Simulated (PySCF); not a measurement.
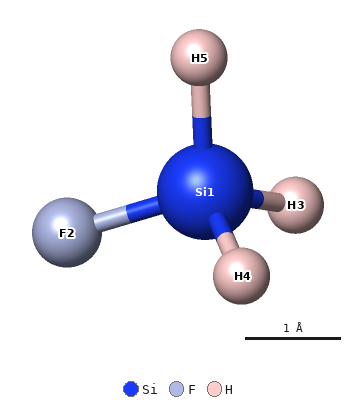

Fig. 1: The structure (ball-and-stick view, seen at a tilt; atoms are numbered from 1 in the order of the input).

# Frequency calculation of SiH3F

System: SiH3F.
Method: RKS PBE0-D4/def2-TZVP, density fitting (PySCF 2.14.0).

The geometry comes from this level: PBE0-D4/def2-TZVP.

**Input**
```python
import json, numpy as np
from pyscf import gto, scf, dft, mp, cc
EV, BOHR = 27.211386245988, 0.529177210903
mol = gto.M(atom="""
Si -0.585118 -1.026106 0.147247
F 0.923870 -0.644701 0.517394
H -0.557513 -2.130076 -0.840762
H -1.240660 0.171949 -0.427644
H -1.274895 -1.453505 1.387099
""", basis="def2-tzvp", charge=0, spin=0, max_memory=7225, verbose=0)
def mean_field(mol, dm=None):
    mf = dft.RKS(mol, xc="pbe0").density_fit()
    mf.conv_tol = 1e-9; mf.grids.level = 4
    mf.kernel(dm0=dm)
    if not mf.converged: mf = mf.newton().run(mf.mo_coeff, mf.mo_occ)
    assert mf.converged
    return mf
def d4(mol):
    from pyscf.dispersion.dftd4 import DFTD4Dispersion
    real = gto.M(atom=[(mol.atom_pure_symbol(i), mol.atom_coord(i)) for i in range(5)], unit='B', charge=mol.charge, spin=None, basis='def2-svp', verbose=0)
    r = DFTD4Dispersion(real, xc="pbe0", atm=True).get_dispersion(grad=True); return r["energy"], r["gradient"]
def energy_and_gradient(mol, dm=None):
    mf = mean_field(mol, dm); e, g = d4(mol)
    return mf, (mf.e_tot + e) * EV, (mf.nuc_grad_method().kernel()[:5] + g) * EV / BOHR
out = {}
from pyscf.hessian import thermo
mf = mean_field(mol); n = mol.natm; h = mf.Hessian().kernel(); x0 = mol.atom_coords()
for i in range(n):
    for a in range(3):
        g = []
        for s in (1, -1):
            x = x0.copy(); x[i, a] += s * 0.005; g.append(d4(mol.set_geom_(x, unit='B', inplace=False))[1])
        h[i, :, a, :] += (g[0] - g[1]) / 0.01
for i in range(n): h[i, i] -= h[i].sum(0)  # translational sum rule: the analytic Hessian lacks the grid's response
w = thermo.harmonic_analysis(mol, h, imaginary_freq=False)['freq_wavenumber']; r = w[w > 0] * 1.239842e-4; T = [298.15, 498.15, 698.15, 898.15]
print("Vibrations: " + " ".join(f"{a:.2f}" for a in w) + f" cm⁻¹, zero-point energy {r.sum() / 2:.6f} eV")
A = [r.sum() / 2 + 8.617333e-5 * t * np.log(1 - np.exp(-r / 8.617333e-5 / t)).sum() for t in T]
out.update(energy=(mf.e_tot + d4(mol)[0]) * EV, converged=True, hessian=(h.transpose(0, 2, 1, 3).reshape(3 * n, -1) * EV / BOHR**2).round(5).tolist(), temperatures=T, free_energy=A)
out['s2'] = mf.spin_square()[0]; out['nelec'] = mol.nelec
print(f"Total energy {out['energy']:.6f} eV, <S^2> {out['s2']:.4f}")
json.dump(out, open("out.json", "w"), default=float)
```

Run on 4 threads of INTEL XEON PLATINUM @ 2.10GHz, 23 GiB of memory available, shared host.

Launched with:
```bash
OMP_NUM_THREADS=4 python run.py
```

**Output**
```
Vibrations: 722.45 722.47 880.04 955.60 955.70 986.49 2247.23 2255.23 2255.38 cm⁻¹, zero-point energy 0.742702 eV
Total energy -10640.189430 eV, <S^2> 0.0000
```

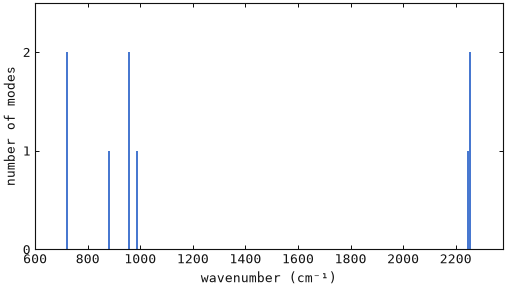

Fig. 2: Harmonic vibrational wavenumbers from the force constants; neighbouring modes closer than 7 cm⁻¹ are counted in one stick. 9 modes from 722 to 2255 cm⁻¹, none imaginary.

**Key numbers**

- outcome: converged
- total energy: −10640.1894 eV
- wall time: 20 s (CPU time 64 s)
- peak memory: 1.2 GiB

Hardware: 4 threads of Intel Xeon Platinum 8581C. The machine was shared with other jobs.
